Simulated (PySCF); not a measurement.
# HF/aug-cc-pVDZ (density fitting with cc-pvtz-jkfit) run of C2H4O2 (SMILES C=C(O)O)

Aim: the vertical ionisation energy of C2H4O2 at HF/aug-cc-pVDZ (density fitting with cc-pvtz-jkfit), from 2 runs. Input form: a Python script.

The results are computed with PySCF 2.14.0.

2 further runs of the same task are left out: 2 set aside as unsound or not needed.

## (1) The molecule

C2H4O2 has 8 atoms, charge 0, and is taken as a singlet. SMILES: `C=C(O)O`. The coordinates come from a PBE0-D4/def2-TZVP relaxation. This is one conformer, not always the lowest.

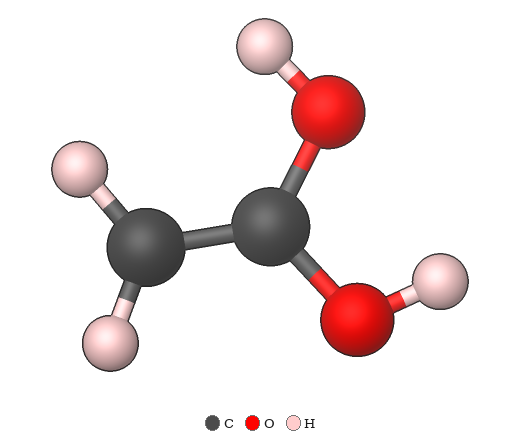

The structure, seen from a chosen angle (carbon dark grey, oxygen red, hydrogen pink).

## (2) The energy at HF/aug-cc-pVDZ (density fitting with cc-pvtz-jkfit)

The input, input.py:

```python
# C=C(O)O
from pyscf import gto, scf

mol = gto.M(
    atom='''
C     -1.628755     0.584303    -1.240794
C      0.427834     0.118486     0.127745
O      2.399196     1.700376     0.263428
O      0.850566    -1.959268     1.558268
H     -1.765004     2.311135    -2.315103
H     -3.174173    -0.748521    -1.292195
H      3.646605     0.954690     1.358335
H     -0.582036    -3.069482     1.434869
''',
    basis='aug-cc-pvdz',
    unit='bohr',
    max_memory=1860,
    verbose=3,
)

myscf = scf.RHF(mol)
myscf = myscf.density_fit(auxbasis='cc-pvtz-jkfit')
myscf.conv_tol = 1e-10
myscf.kernel()
if not myscf.converged:
    myscf = myscf.newton().run(myscf.mo_coeff, myscf.mo_occ)

etot = myscf.e_tot
print('E = %.10f Eh' % etot)
```

The run is started by

```bash
$ OMP_NUM_THREADS=1 python input.py
```

Standard output:

```text
converged SCF energy = -227.803660455245
E = -227.8036604552 Eh
```

Wall time 1.5 s (1 thread of Arm Neoverse V2, shared host); peak memory 0.16 GiB.

## (3) The doublet cation at the same level

The input, job.py:

```python
from pyscf import gto, scf

molecule = gto.M(
    atom=[
    ('C', (-0.861900, 0.309200, -0.656600)),
    ('C', (0.226400, 0.062700, 0.067600)),
    ('O', (1.269600, 0.899800, 0.139400)),
    ('O', (0.450100, -1.036800, 0.824600)),
    ('H', (-0.934000, 1.223000, -1.225100)),
    ('H', (-1.679700, -0.396100, -0.683800)),
    ('H', (1.929700, 0.505200, 0.718800)),
    ('H', (-0.308000, -1.624300, 0.759300)),
],
    basis='aug-cc-pvdz',
    max_memory=1860,
    spin=1,
    verbose=3,
    charge=1,
)

mf = scf.UHF(molecule)
mf = mf.density_fit(auxbasis='cc-pvtz-jkfit')
mf.conv_tol = 1e-10
mf.kernel()
if not mf.converged:
    mf = mf.newton().run(mf.mo_coeff, mf.mo_occ)

energy = mf.e_tot
print('E = %.10f Eh' % energy)
```

The run is started by

```bash
$ OMP_NUM_THREADS=1 python job.py
```

Standard output:

```text
converged SCF energy = -227.52118605535  <S^2> = 0.7601593  2S+1 = 2.0101336
E = -227.5211860554 Eh
```

Wall time 3.6 s (1 thread of Arm Neoverse V2, shared host); peak memory 0.19 GiB.

## (4) Outcome

Level: HF/aug-cc-pVDZ (density fitting with cc-pvtz-jkfit).

| quantity | value |
| --- | --- |
| singlet C2H4O2: total energy | -227.80366 Eh |
| singlet C2H4O2: dipole moment | 1.82 D |
| singlet C2H4O2: HOMO energy | -9.09 eV |
| singlet C2H4O2: LUMO energy | 0.87 eV |
| singlet C2H4O2: HOMO–LUMO gap | 9.96 eV |
| doublet cation: total energy | -227.52119 Eh |
| doublet cation: HOMO energy (highest over α and β) | -18.71 eV |
| doublet cation: LUMO energy (lowest over α and β) | -6.49 eV |
| doublet cation: ⟨S²⟩ | 0.760 |
| vertical ionisation energy (to the doublet cation) | 7.687 eV |

**Reading.** Removing an electron at fixed nuclei costs 7.69 eV (742 kJ/mol). −ε(HOMO) before ionisation, 9.09 eV, is 1.40 eV above this ionisation energy.
